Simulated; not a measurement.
# States layer by layer in 16 layers of AlN(110)

The density of states of 16 layers of AlN(110), projected onto the atoms of each layer (PBE, 8 × 6 k-points in the plane). Symbols along the top name the layers, the dashed line is the valence edge. The brightest or darkest 1 % of values share one colour.

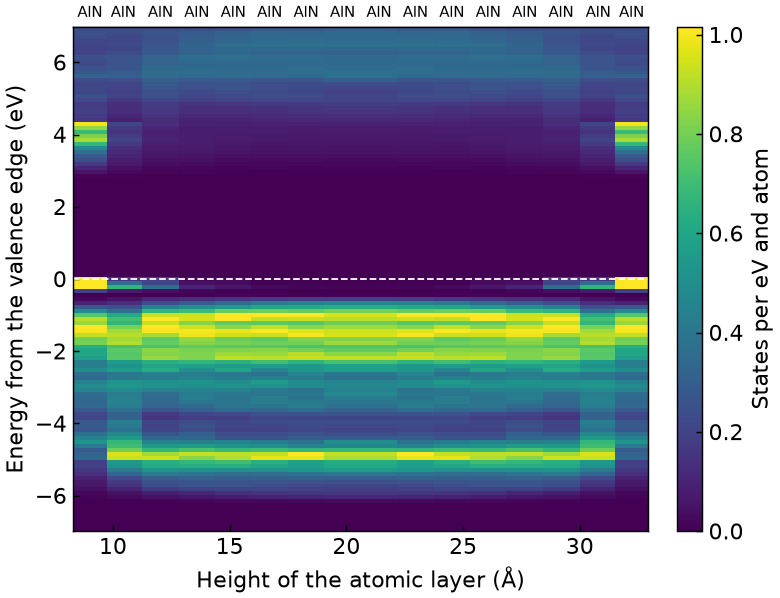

On this mesh of k-points the gap is 2.80 eV, and no layer has states in it.

Unless a measurement is named, the values are calculated.

Measured cost: 67 s on 4 threads of Arm Neoverse V1, shared host (SCF and DOS, PBE, AlN, 32 atoms, k-mesh 8×6×1, cutoff 420 eV).
